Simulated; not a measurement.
**BH5N (doublet): density, localisation and related maps**

The calculation's input:

```
crystal:
  periodic: [false, false, false]
  atoms:
    - {symbol: H, position_ang: [0.123079, -1.486533, -0.236706]}
    - {symbol: B, position_ang: [-0.284794, -0.310129, -0.405494]}
    - {symbol: N, position_ang: [0.238920, 0.547896, 0.631980]}
    - {symbol: H, position_ang: [0.487931, -0.308658, -1.395675]}
    - {symbol: H, position_ang: [-1.451388, -0.191706, -0.651876]}
    - {symbol: H, position_ang: [-0.318960, 1.216757, 1.138947]}
    - {symbol: H, position_ang: [1.205211, 0.532374, 0.918926]}
basis:
  gaussian: {orbitals: def2-TZVPP}
magnetization: {spin_polarized: true, initial_magnetization: 1}
hamiltonian: {xc: pbe0, dispersion: d4}
output: {orbitals: {seedname: orbitals}}
```

Command:

```sh
dft run in.yaml --threads 2 --pin off --events-out ev --progress --plain --max-ram 4352MiB
```

The reactant side of a reaction path; geometry: PBE0-D4/def2-TZVP.

These are results of UKS PBE0-D4/def2-TZVPP, not measurements.

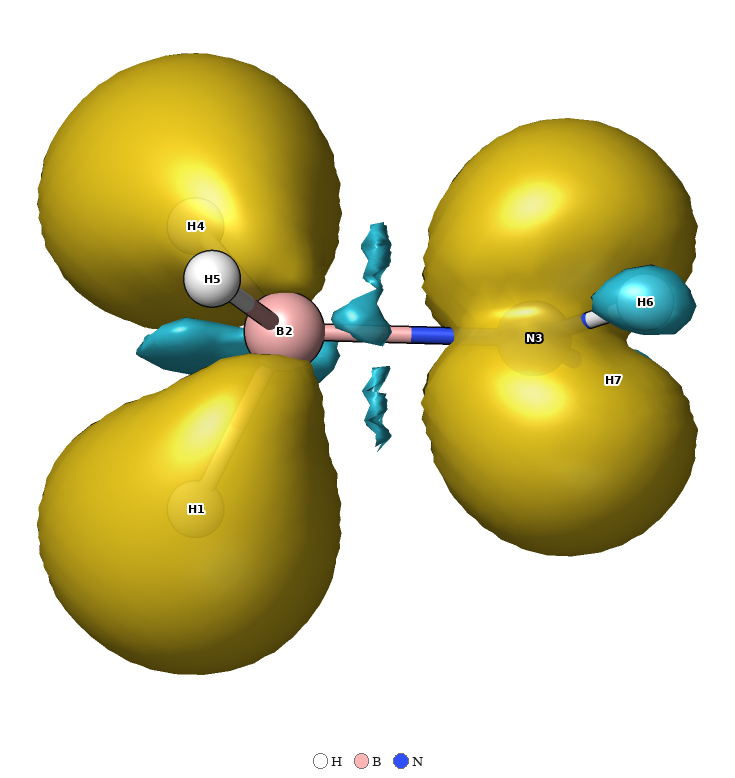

Figure 1. Isosurfaces of the spin density (α minus β) at +0.02 (yellow) and −0.02 e/Å³ (cyan), seen from one side.

Where is the unpaired spin?

Answer. The unpaired spin (1 electron) lies mostly on N3 (about 0.4), H1 (about 0.2), H4 (about 0.2) and B2 (about 0.2), in electrons by Hirshfeld's partition.

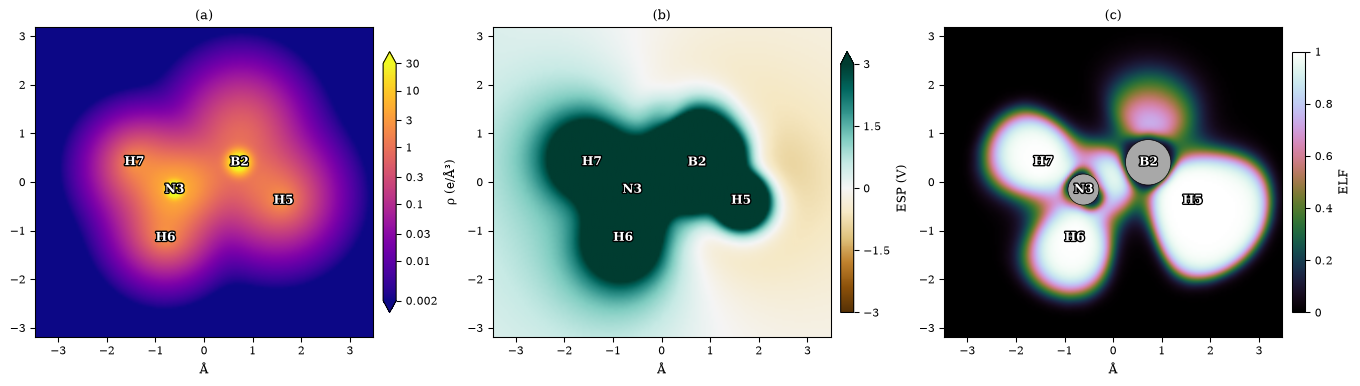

Figure 2. (a) total electron density; (b) electrostatic potential; (c) ELF on the plane of atoms N3, B2 and H5. Grey discs cover the atomic cores in the ELF map.

Read the bonding off the picture.

Answer. The section cuts through B, N and H sites. B–N (1.44 Å): ρ is about 1.8 e/Å³ halfway; the ELF peaks at about 0.95 between the atoms (a shared but strongly polarised pair). N–H (1.01 Å): ρ at the midpoint is about 3 e/Å³; the ELF climbs to about 1 towards the hydrogen, as it does in any bond to H (a covalent bond by its length). B–H (1.20 Å): ρ is about 1.2 e/Å³ halfway; the ELF climbs to about 1 towards the hydrogen: an ordinary covalent bond to hydrogen. In this plane, outside the dense part of the molecule, the potential is most negative (−0.9 V) near H5.

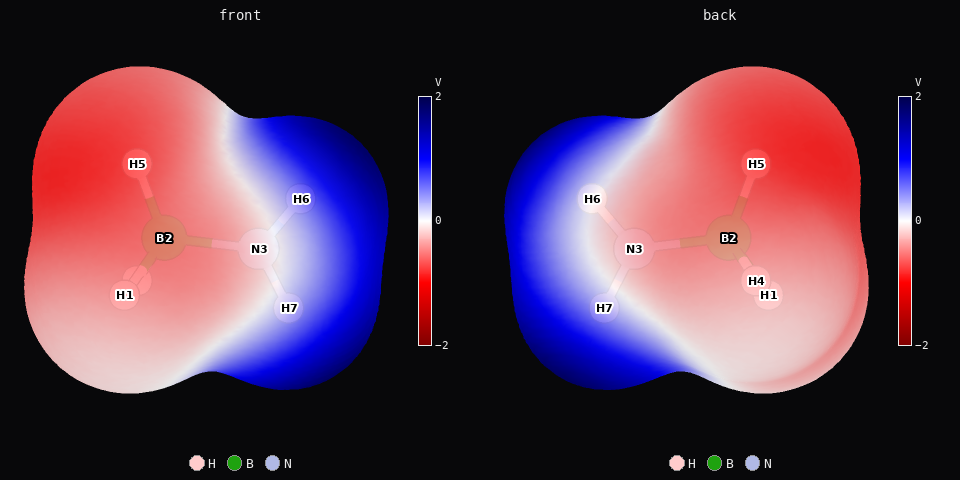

Figure 3. The electrostatic potential painted on the density surface at 0.001 e/bohr³, seen from the front and from behind; red is negative and blue positive.

Describe the electrostatic potential map.

Answer. The most negative region (about −0.8 V) lies over H5, the most positive (about +1.8 V) over H6 and H7.

Timing: the PBE0-D4/def2-TZVPP run behind this (7 atoms in its input) took 1.6 s (wall time) on 2 threads of Arm Neoverse V1. The host was shared with other jobs. The program was a development build.
